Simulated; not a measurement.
# Quasiparticle gap of WTe2/WTe2 (bilayer of trigonal-prismatic sheets, stacked parallel)

Aim: the quasiparticle gap of WTe2/WTe2 (bilayer of trigonal-prismatic sheets, stacked parallel), starting from PBE.

Method: PBE, then G0W0 on it, plane waves, PAW.

## (1) Set-up

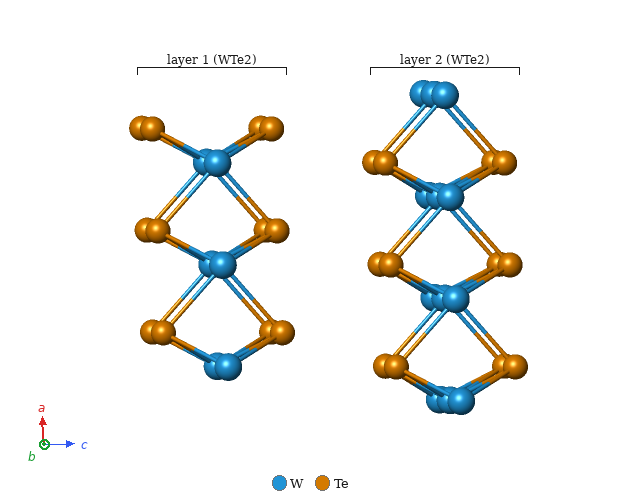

The starting structure, seen from the side, with the c axis across the page (tungsten blue, tellurium orange). 3×2×1 cells are drawn. Bonds to atoms that aren't drawn are left out. Some periodic images of atoms are drawn too.

The cell holds 6 atoms: 2 W and 4 Te. Its edges and angles: a = 3.550 Å, b = 3.550 Å, c = 48.300 Å, α = 90.0°, β = 90.0°, γ = 120.0°. Regions: layer 1 (WTe2), 3 atoms (1 W and 2 Te); layer 2 (WTe2), 3 atoms (1 W and 2 Te). Vacuum lies along c.

The start is a generated structure, not a measured one. At the settings of the band run the largest force is still 0.16 eV/Å. Spin-orbit coupling is left out unless a step names it. The Coulomb interaction is cut off across the vacuum.

## (2) Relaxing the structure

Gaps follow bond lengths, so the structure is brought to rest first.

This step: DFT, PBE-D3(BJ), plane waves, PAW; PAW set soft_1.

Contents of input.yaml:

```yaml
crystal:
  lattice:
    - [3.55, 0.0, 0.0]
    - [-1.775, 3.0743901834, 0.0]
    - [0.0, 0.0, 48.3]
  atoms:
    - { symbol: W, position: [0.3333333333, 0.6666666667, 0.4283643893] }
    - { symbol: Te, position: [0.6666666667, 0.3333333333, 0.4658385093] }
    - { symbol: Te, position: [0.6666666667, 0.3333333333, 0.3908902692] }
    - { symbol: W, position: [0.0, 0.0, 0.5716356107] }
    - { symbol: Te, position: [0.3333333333, 0.6666666667, 0.6091097308] }
    - { symbol: Te, position: [0.3333333333, 0.6666666667, 0.5341614907] }
  periodic: [true, true, false]
kpoints:
  mp_grid: { grid: [9, 9, 1] }
hamiltonian:
  xc: pbe
  dispersion: d3bj
  pseudopotentials: { kind: paw, paw: { folder: soft_1 } }
scf:
  occupations: { method: fermi_dirac, width: 0.02 }
relax:
  f_tol: 0.01
  max_steps: 100
  cell: {}
output:
  write_density: true
  write_potential: true
  elf: true
  volumetric_format: npy
```

Launch:

```bash
dft run input.yaml --threads 8 --pin off --max-ram 17510MiB --backend cpu --events-out ev --progress --plain --runs-dir out
```

Numbers of over 12 decimals in the logs are rounded to 6 here.

Log:

```text
Engine: dft, x86_64-unknown-linux-gnu
Pseudopotentials: kind: paw
Pseudopotential: W, paw, valence charge 14, recommended cutoff 420 eV (normal), soft_1/W.paw
Pseudopotential: Te, paw, valence charge 16, recommended cutoff 420 eV (normal), soft_1/Te.paw
Functional definition: PBE
  parameter kappa = 0.804
  parameter beta = 0.066725
  exchange = pbe_x(kappa = kappa, mu = beta*pi^2/3)
  correlation = pbe_c(beta = beta)
Crystal: 6 atoms, lattice volume = 527.150 Å³
Basis set: ecut = 420 eV, 10187 PW (Γ), exchange–correlation on 48×48×648 points (8 copies of the dense FFT grid, shifted against one another)
Bands: 56, of which v1, the nominal top of the filled ones, is band 46 counted from 1 (45 counted from 0)
Symmetry: 6 space group operations
Space group: P3m1 (ITA 156), of the structure as read, at distance tolerance 8.1e-5 Å
k-points: 12 of 81 (time reversal used)
Non-local potential: W, projectors of the file, l = 0: 3, l = 1: 2, l = 2: 2, l = 3: 1
Non-local potential: Te, projectors of the file, l = 0: 2, l = 1: 2, l = 2: 2, l = 3: 1
PAW form: soft (Blöchl's): semilocal exchange-correlation on the pseudo side does not see the compensation charge
PAW one-centre angular grid: W, 590 points (default); XC on 64 Gauss nodes
PAW one-centre angular grid: Te, 590 points (default); XC on 64 Gauss nodes
Initial density: superposition of atomic densities (neutral atoms: chi_scale 0, normalization atom)
Initial wavefunctions: pseudopotential atomic-orbital guess
Functional: x = pbe(κ = 0.804, μ = 0.219515), c = pbe(β = 0.066725)
SCF iter   1: F=—  HF=-48695.825825 eV  |F-HF|=—  |Δ(HF+E_count)|=         —  Δρ=1.56e-2  dr2=4.15e0  ethr=3.10e-3  ⟨swp⟩=17.2  Hψ=4542  notcnv=0
preconditioner: auto → Resta (q_TF=auto, 2.040 Å⁻¹)  ε∞=2.6  [insulator: Δε(μ)=0.668 eV  Ē_g=7.637 eV  σ=0.020 eV  W_gap=1.00  n_scr=30 (ndim 8)  ℏωp=9.7 eV  f_vac=0.696  D(μ)=0.00/eV (n_scr^D=0)  ε∞_Penn≈2.6  vacuum switching on, ρ_ref=4.2e-3 e/Å³]
SCF iter   2: F=—  HF=-48695.395729 eV  |F-HF|=—  |Δ(HF+E_count)|=   4.30e-1  Δρ=1.32e-2  dr2=2.00e0  ethr=3.10e-3  ⟨swp⟩=3.9  Hψ=1248  notcnv=0  defer=44
SCF iter   3: F=—  HF=-48695.157506 eV  |F-HF|=—  |Δ(HF+E_count)|=   2.38e-1  Δρ=5.64e-3  dr2=3.64e-1  ethr=2.17e-3  ⟨swp⟩=3.7  Hψ=1103  notcnv=0  defer=44
SCF iter   4: F=—  HF=-48695.110154 eV  |F-HF|=—  |Δ(HF+E_count)|=   4.74e-2  Δρ=2.22e-3  dr2=4.55e-2  ethr=3.95e-4  ⟨swp⟩=2.8  Hψ=1092  notcnv=0  defer=46
SCF iter   5: F=—  HF=-48695.110706 eV  |F-HF|=—  |Δ(HF+E_count)|=   5.52e-4  Δρ=9.44e-4  dr2=5.11e-2  ethr=4.94e-5  ⟨swp⟩=4.5  Hψ=1302  notcnv=0  defer=46
SCF iter   6: F=—  HF=-48695.107336 eV  |F-HF|=—  |Δ(HF+E_count)|=   3.37e-3  Δρ=4.16e-4  dr2=5.94e-4  ethr=4.94e-5  ⟨swp⟩=3.4  Hψ=947  notcnv=0  defer=46
SCF iter   7: F=—  HF=-48695.107687 eV  |F-HF|=—  |Δ(HF+E_count)|=   3.51e-4  Δρ=2.10e-4  dr2=3.64e-3  ethr=6.45e-7  ⟨swp⟩=4.0  Hψ=1658  notcnv=0  defer=46
SCF iter   8: F=—  HF=-48695.107457 eV  |F-HF|=—  |Δ(HF+E_count)|=   2.30e-4  Δρ=7.73e-5  dr2=1.35e-4  ethr=6.45e-7  ⟨swp⟩=3.0  Hψ=1014  notcnv=0  defer=46
SCF iter   9: F=—  HF=-48695.107451 eV  |F-HF|=—  |Δ(HF+E_count)|=   5.83e-6  Δρ=3.24e-5  dr2=2.08e-5  ethr=1.47e-7  ⟨swp⟩=3.2  Hψ=1012  notcnv=0  defer=46
SCF iter  10: F=—  HF=-48695.107653 eV  |F-HF|=—  |Δ(HF+E_count)|=   2.02e-4  Δρ=2.97e-5  dr2=2.15e-5  ethr=2.26e-8  ⟨swp⟩=3.3  Hψ=1229  notcnv=0  defer=46
SCF iter  11: F=—  HF=-48695.107652 eV  |F-HF|=—  |Δ(HF+E_count)|=   1.01e-6  Δρ=5.97e-6  dr2=3.00e-7  ethr=2.26e-8  ⟨swp⟩=3.0  Hψ=960  notcnv=0  defer=46
SCF iter  12: F=—  HF=-48695.107652 eV  |F-HF|=—  |Δ(HF+E_count)|=   1.45e-7  Δρ=5.09e-6  dr2=5.38e-7  ethr=1.09e-10  ⟨swp⟩=16.2  Hψ=6573  notcnv=0
SCF iter  13: F=-48695.107652 eV  HF=-48695.107652 eV  |F-HF|=2.13e-8  |Δ(HF+E_count)|=   5.16e-8  Δρ=1.23e-6  dr2=3.08e-8  ethr=1.09e-10  ⟨swp⟩=12.5  Hψ=6174  notcnv=0
SCF 1 converged in 13 iterations: F = -48695.107652 eV  dr2 = 3.08e-8
  greatest PAW one-centre occupation: 0.999 electrons in one spin orbital (limit 2), on the W atom at site 0 (counted from 0), in its partial waves of l = 0
relax step   1: F+E_penalty+E_count = -48695.10765179 eV  Δ(F+E_penalty+E_count) = +0.000e0 eV  max|allowed force component| = 5.532e-2 eV/Å  Δτ_max = 0.0000 Å  P = -2.666 N/m  Ω = 527.150 Å³  fix = [c, alpha, beta]  reactions: c -0.000 N/m  (13 SCF iters, dr2 threshold 1.00e-7 eV, accepted)
[...]
relax step   2: F+E_penalty+E_count = -48695.09234833 eV  Δ(F+E_penalty+E_count) = +1.530e-2 eV  max|allowed force component| = 2.190e-1 eV/Å  Δτ_max = 0.1380 Å  P = +2.464 N/m  Ω = 504.842 Å³  energy of the carried Pulay correction = +1.683e-3 eV  fix = [c, alpha, beta]  (11 SCF iters, dr2 threshold 6.00e-7 eV, rejected (line search))
[...]
relax step   3: F+E_penalty+E_count = -48695.11562534 eV  Δ(F+E_penalty+E_count) = -7.974e-3 eV  max|allowed force component| = 3.242e-1 eV/Å  Δτ_max = 0.0660 Å  P = +1.697 N/m  Ω = 510.932 Å³  energy of the carried Pulay correction = +1.214e-3 eV  fix = [c, alpha, beta]  reactions: c +0.000 N/m  (14 SCF iters, accepted)
[...]
relax step   4: F+E_penalty+E_count = -48695.12863503 eV  Δ(F+E_penalty+E_count) = -1.301e-2 eV  max|allowed force component| = 3.045e-2 eV/Å  Δτ_max = 0.0619 Å  P = -0.018 N/m  Ω = 514.547 Å³  energy of the carried Pulay correction = +9.387e-4 eV  fix = [c, alpha, beta]  reactions: c -0.000 N/m  (8 SCF iters, dr2 threshold 6.00e-7 eV, accepted)
[...]
relax step   5: F+E_penalty+E_count = -48695.12896230 eV  Δ(F+E_penalty+E_count) = -3.273e-4 eV  max|allowed force component| = 3.974e-3 eV/Å  Δτ_max = 0.0270 Å  P = +0.023 N/m  Ω = 515.115 Å³  energy of the carried Pulay correction = +8.957e-4 eV  fix = [c, alpha, beta]  reactions: c +0.000 N/m  (10 SCF iters, dr2 threshold 5.80e-8 eV, accepted)
[...]
relax step   6: F+E_penalty+E_count = -48695.12806727 eV  Δ(F+E_penalty+E_count) = +8.950e-4 eV  max|allowed force component| = 3.959e-3 eV/Å  Δτ_max = 0.0000 Å  P = +0.020 N/m  Ω = 515.115 Å³  fix = [c, alpha, beta]  reactions: c +0.000 N/m  stress off target by 2.03e-2 N/m on what of the cell is left free  SCF on the basis re-selected at this cell (its energy is not comparable with the rows above)  (8 SCF iters)
basis re-selected at this cell: Δ(F+E_penalty+E_count) = +8.950e-4 eV, ΔP = -0.002 N/m vs the last step (what re-selecting the basis moved, of the pressure what is left beyond the Pulay correction that the steps carried, after the strain that the cell walked since its last selection, with what the two solves' SCF thresholds leave and, on support functions, any second-order correction that the steps lacked; it is no m [...]
WARN: The output density's exchange-correlation potential varies sharply where the density is thin. Do not read a vacuum level from v_tot or v_xc, or from such a field of the output density. On a cell that repeats whose density bears no net charge and no dipole along the vacuum's axis use v_es (v_loc + v_h of the components); under efield.dipole_correction with no amplitude use v_es + v_field, which holds any externa [...]
SCF converged after 8 iterations
Free energy (F): -48695.128067 eV
Harris-Foulkes:  -48695.128067 eV  (|F-HF|=1.40e-9)
Internal energy: -48695.128067 eV  (E = F + TS)
E sigma→0 (E₀):  -48695.128067 eV
Fermi energy:    -4.049942 eV
--- Per-component energies (eV) ---
  E_band       = -2811.706481
  E_kinetic    = 1536.802137
  E_local      = -560615.244497  (includes V_loc(G=0)·N_el)
  E_nonlocal   = 216.543399
  E_hartree    = 279417.713030
  E_xc         = -1025.138872
  E_vxc        = -870.677437  (∫ρ·V_xc dr)
  E_paw        = -35844.356558  (= ΣΔE_a)
  E_vpaw       = -1914.557006  (= ΣTr[D̂ρ^β])
  E_aug_tail   = 0.000644  (compensation charges beyond the density's cutoff)
  E_ewald      = 267621.333834
  E_disp       = -2.781184  (pairwise vdW)
  E_smearing   = -0.000000  (= −TS)
  E_closure    = -0.000000  (closes the sum)
  Σ components = -48695.128067   (vs F -48695.128067, Δ=0.00e0)
--- Forces (eV/Å), atoms counted from 1 ---
  atom   1  W      0.00000000     0.00000000    -0.00395879
  atom   2  Te    -0.00000000    -0.00000000     0.00005189
  atom   3  Te     0.00000000    -0.00000000    -0.00288452
  atom   4  W      0.00000000     0.00000000     0.00004564
  atom   5  Te    -0.00000000    -0.00000000     0.00329142
  atom   6  Te     0.00000000    -0.00000000     0.00345455
  max |Σ_I F_I| component: 1.77e-7 eV/Å
--- 2D stress c σ (N/m, compression-positive) ---
        0.020287       0.000000       0.000000
        0.000000       0.020287      -0.000000
        0.000000      -0.000000       0.000000
  P = ½ c Tr σ = 0.0203 N/m
--- Band table (eV; the first three rows and the last of 12) ---
  k-point 0: bands = [... 42 lower, -5.4622, -5.4622, -5.4340, -4.6073, -1.5843 (-1.5842°), -1.5843 (-1.5842°), -1.4356 (-1.4356°), -1.4356 (-1.4356°), ... 6 higher]
  k-point 1: bands = [... 42 lower, -5.6651, -5.4882, -5.3812, -4.7279, -2.1488, -2.0777, -2.0137, -1.8841, ... 6 higher]
  k-point 2: bands = [... 42 lower, -5.8292, -5.7685, -5.5631, -5.3182, -3.1008, -2.7660, -2.3460, -2.3159, ... 6 higher]
  k-point 11: bands = [... 42 lower, -6.7133, -6.5801, -4.7030, -4.5995, -3.4910, -3.4209, -2.7852, -2.6632, ... 6 higher]
  ° read free of the cell's end (the report's vacuum.weakly_bound_levels)
--- Relaxed structure (5 steps of the walk, 4 accepted, 1 SCFs on fresh bases) ---
  F+E_penalty+E_count = -48695.12806727 eV   max|allowed force component| = 3.959e-3 eV/Å   (the final SCF, on the basis selected at the relaxed cell)
  cell:  # Å, volume = 515.1145 Å³
    - [3.509240, 0.0, 0]
    - [-1.754620, 3.039091, 0]
    - [0, 0, 48.3]
  atoms:
    - { symbol: W, position: [0.333333, 0.666667, 0.428632] }
    - { symbol: Te, position: [0.666667, 0.333333, 0.466387] }
    - { symbol: Te, position: [0.666667, 0.333333, 0.390912] }
    - { symbol: W, position: [-1.881296680804257e-17, -2.467162276908891e-17, 0.571329] }
    - { symbol: Te, position: [0.333333, 0.666667, 0.609091] }
    - { symbol: Te, position: [0.333333, 0.666667, 0.533650] }
```

Wall time 46 s (8 threads of Intel Xeon at 2.80GHz (Skylake/Cascade Lake), shared host); peak memory 1.5 GiB.

The steps of the relaxation:

```
step  energy less that of the first step (eV)  largest force component (eV/Å)  volume (Å³)
   1                                   0.0000                          0.0553       527.15
   2                                   0.0153                          0.2190       504.84
   3                                  -0.0080                          0.3242       510.93
   4                                  -0.0210                          0.0305       514.55
   5                                  -0.0213                          0.0040       515.11
  6*                                  -0.0204                          0.0040       515.11
```

Relaxation steps marked * repeat the geometry before them on a plane-wave basis chosen anew for their cell, so energy and pressure can jump there. Relaxation step 2 was tried and not accepted.

Forces are held to the 6 operations that the run works with; a distortion that breaks them can't arise in this run.

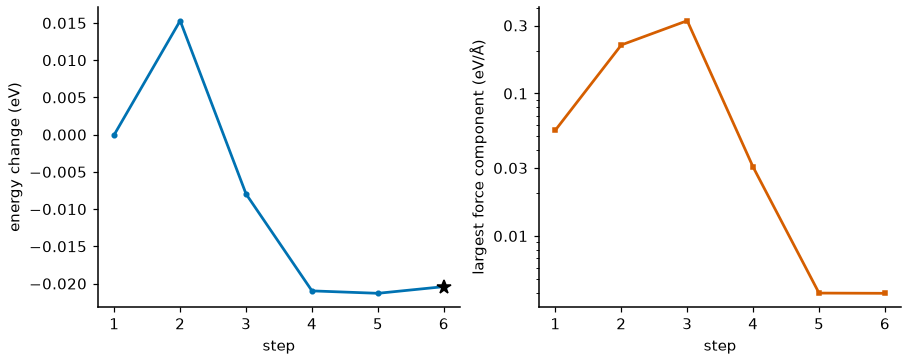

Energy and largest force along the relaxation. Stars mark steps on a basis chosen anew.

| cell as run | before | after | change |
| --- | --- | --- | --- |
| a (Å) | 3.550 | 3.509 | -1.1 % |
| b (Å) | 3.550 | 3.509 | -1.1 % |

The atoms that moved most (Å, along periodic axes as changes of fractional coordinates times the final cell, across vacuum about the mean position):

```csv
atom,dx,dy,dz,length
Te2,0.000,0.000,0.027,0.027
Te6,0.000,0.000,-0.025,0.025
W4,0.000,0.000,-0.015,0.015
W1,0.000,0.000,0.013,0.013
```

Final coordinates:

```xyz
6
Lattice="3.5092 0.0000 0.0000 -1.7546 3.0391 0.0000 0.0000 0.0000 48.3000" Properties=species:S:1:pos:R:3
W     0.0000    2.0261   20.7029
Te    1.7546    1.0130   22.5265
Te    1.7546    1.0130   18.8810
W     0.0000    0.0000   27.5952
Te    0.0000    2.0261   29.4191
Te    0.0000    2.0261   25.7753
```

## (3) Bands along the symmetry lines

Levels along a band path, at the cheap level, show where the edges lie and whether the meshes to come will hold them.

This step: DFT, PBE, plane waves, PAW; PAW set soft_1.

The cell differs from the one that the last finished run ended in (c 48.300 → 44.300 Å).

Contents of input.yaml:

```yaml
crystal:
  lattice:
    - [3.5092395537, 0.0, 0.0]
    - [-1.7546197768, 3.0390906015, 0.0]
    - [0.0, 0.0, 44.3]
  atoms:
    - { symbol: W, position: [0.3333333333, 0.6666666667, 0.4221862876] }
    - { symbol: Te, position: [0.6666666667, 0.3333333333, 0.4633510253] }
    - { symbol: Te, position: [0.6666666667, 0.3333333333, 0.3810605692] }
    - { symbol: W, position: [0.0, 0.0, 0.5777675803] }
    - { symbol: Te, position: [0.3333333333, 0.6666666667, 0.6189394308] }
    - { symbol: Te, position: [0.3333333333, 0.6666666667, 0.536686501] }
  periodic: [true, true, false]
kpoints:
  mp_grid: { grid: [6, 6, 1] }
  band_path:
    path:
      - [0, 0, 0]
      - [0.5, 0, 0]
      - [0.3333333333333, 0.3333333333333, 0]
      - [0, 0, 0]
    npoints: 10
hamiltonian:
  xc: pbe
  pseudopotentials: { kind: paw, paw: { folder: soft_1 } }
scf:
  occupations: { method: fermi_dirac, width: 0.02 }
  n_extra_bands: 6
output:
  eigenvalues: true
  forces: true
  stress: true
  write_density: true
  write_potential: true
  elf: true
  volumetric_format: npy
```

Log:

```text
[...]
Crystal: 6 atoms, lattice volume = 472.455 Å³
Basis set: ecut = 420 eV, 9179 PW (Γ), exchange–correlation on 48×48×600 points (8 copies of the dense FFT grid, shifted against one another)
Bands: 52, of which v1, the nominal top of the filled ones, is band 46 counted from 1 (45 counted from 0)
Symmetry: 6 space group operations
[...]
k-points: 7 of 36 (time reversal used)
[...]
SCF iter   1: F=—  HF=-48693.133921 eV  |F-HF|=—  |Δ(HF+E_count)|=         —  Δρ=1.67e-2  dr2=4.71e0  ethr=3.10e-3  ⟨swp⟩=14.1  Hψ=2242  notcnv=0
[...]
SCF iter  13: F=-48692.342280 eV  HF=-48692.342280 eV  |F-HF|=5.84e-8  |Δ(HF+E_count)|=   2.33e-8  Δρ=1.95e-6  dr2=7.02e-8  ethr=1.09e-10  ⟨swp⟩=28.1  Hψ=3885  notcnv=0
SCF 1 converged in 13 iterations: F = -48692.342280 eV  dr2 = 7.02e-8
[...]
NSCF: frozen V_eff on 31 k-points
SCF converged after 13 iterations
Free energy (F): -48692.342280 eV
[...]
Internal energy: -48692.342280 eV  (E = F + TS)
E sigma→0 (E₀):  -48692.342280 eV
Fermi energy:    -4.046577 eV
[...]
--- Forces (eV/Å), atoms counted from 1 ---
  atom   1  W      0.00000000    -0.00000000    -0.06972695
  atom   2  Te    -0.00000000     0.00000000    -0.01213919
  atom   3  Te    -0.00000000     0.00000000    -0.15590744
  atom   4  W      0.00000000    -0.00000000     0.06697634
  atom   5  Te     0.00000000     0.00000000     0.15810155
  atom   6  Te     0.00000000     0.00000000     0.01270864
  max |Σ_I F_I| component: 1.30e-5 eV/Å
--- 2D stress c σ (N/m, compression-positive) ---
        4.266742       0.000000       0.000000
        0.000000       4.266742       0.000000
        0.000000       0.000000       0.000000
  P = ½ c Tr σ = 4.2667 N/m
--- Band table (eV; the first three rows and the last of 7) ---
  k-point 0: bands = [... 42 lower, -5.4621, -5.4621, -5.4344, -4.6080, -1.5843 (-1.5843°), -1.5843 (-1.5843°), -1.4354, -1.4354, ... 2 higher]
  k-point 1: bands = [... 42 lower, -5.8926, -5.5835, -5.4308, -4.9814, -2.7124, -2.4852, -2.2836, -2.0681, ... 2 higher]
  k-point 2: bands = [... 42 lower, -5.9078, -5.7536, -5.4751, -5.3491, -3.1700, -2.8245, -2.7647, -2.6090, ... 2 higher]
  k-point 6: bands = [... 42 lower, -6.7134, -6.5798, -4.7013, -4.5975, -3.4910, -3.4208, -2.7852, -2.6626, ... 2 higher]
  ° read free of the cell's end (the report's vacuum.weakly_bound_levels)
```

Wall time 9 s (8 threads); peak memory 1.6 GiB.

The column dr2 measures how far the density is from self-consistency, as an energy; F and HF (Harris–Foulkes) agree once it is small.

This step gave:

```
filled bands                    : 46
gap                             : 1.044 eV
valence top at                  : K
conduction bottom at            : k = (0.200, 0.200, 0.000)
least direct gap                : 1.106 eV
cell height                     : 44.3 Å
thickness between outer atoms   : 10.54 Å
ionisation potential (top face) : 4.638 eV
electron affinity (top face)    : 3.594 eV
```

The gap is indirect, with the least direct gap 0.06 eV higher.

Electronic bands along the path, in eV, zero at the top of the highest nominally filled band:

```
point  band 43  band 44  band 45  band 46  band 47  band 48  band 49  band 50
    Γ    -0.86    -0.86    -0.84    -0.01     3.01     3.01     3.16     3.16
    M    -1.15    -1.02    -0.62    -0.42     1.76     1.83     1.95     2.15
    K    -2.12    -1.98    -0.10     0.00     1.11     1.18     1.81     1.93
    Γ    -0.86    -0.86    -0.84    -0.01     3.01     3.01     3.16     3.16
```

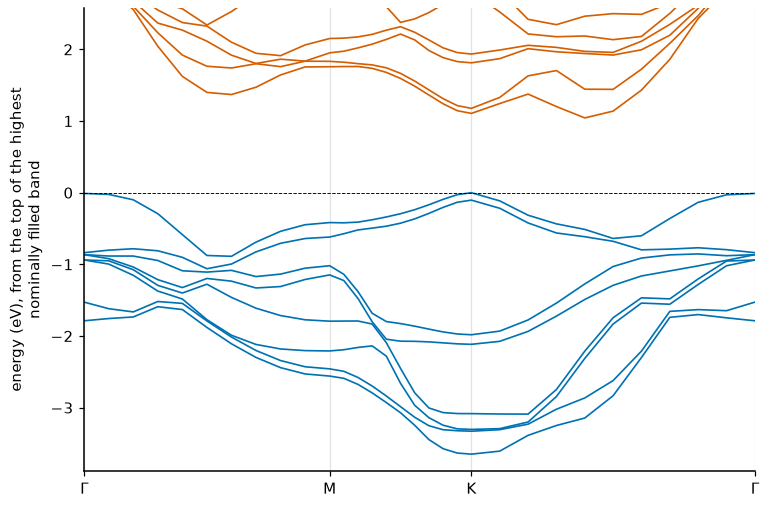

Electronic bands along the path; lines of filled and empty bands in two colours.

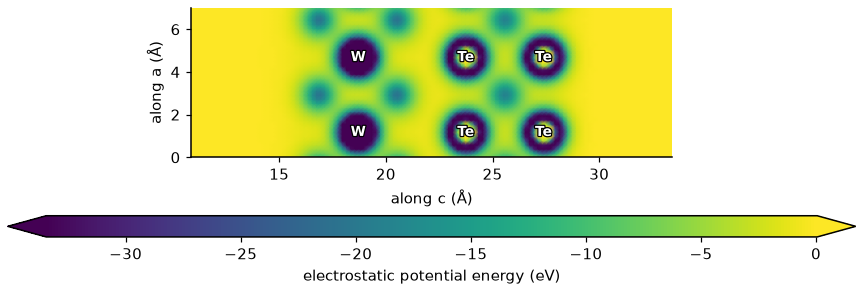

Electrostatic potential energy in the ca plane at fractional y = 0.667, with atoms of W and Te within 0.2 Å of it. With pseudopotentials it is smooth inside the atoms' cores, unlike the true potential. The far vacuum is left out of the map.

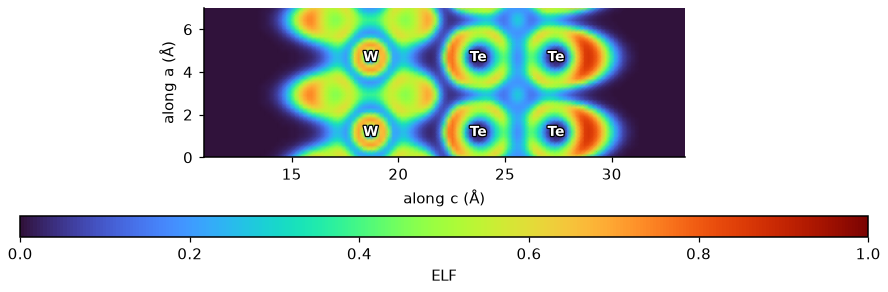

ELF in the ca plane at fractional y = 0.667, with atoms of W and Te within 0.2 Å of it. It is the smooth field of the valence electrons, not physical close to the nuclei. The far vacuum is left out of the map.

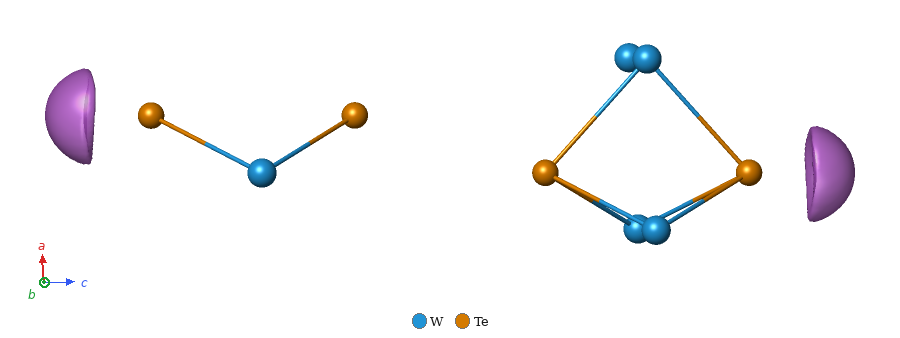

Surface of ELF = 0.79. Bonds to atoms that aren't drawn are left out.

(Part 1 of 2 ends here.)

[Paths, hosts, dates, memory and timing lines, banners, echoed tables and standing remarks are left out of the program output.]

[Logs are printed without paths, hosts, clocks, repeated set-up lines and the standing remarks that a program may print on its own settings, such as how far it seeks lower states.]

[Runs of the session that timed out or met a known fault of the program may be left out.]

[Cells called generated may have been cut or substituted from an entry of the Crystallography Open Database or the Materials Project.]

[Hosts, paths, dates, database ids (printed as entryN), source tags and the programs' standing remarks are cut or masked in the printed files.]
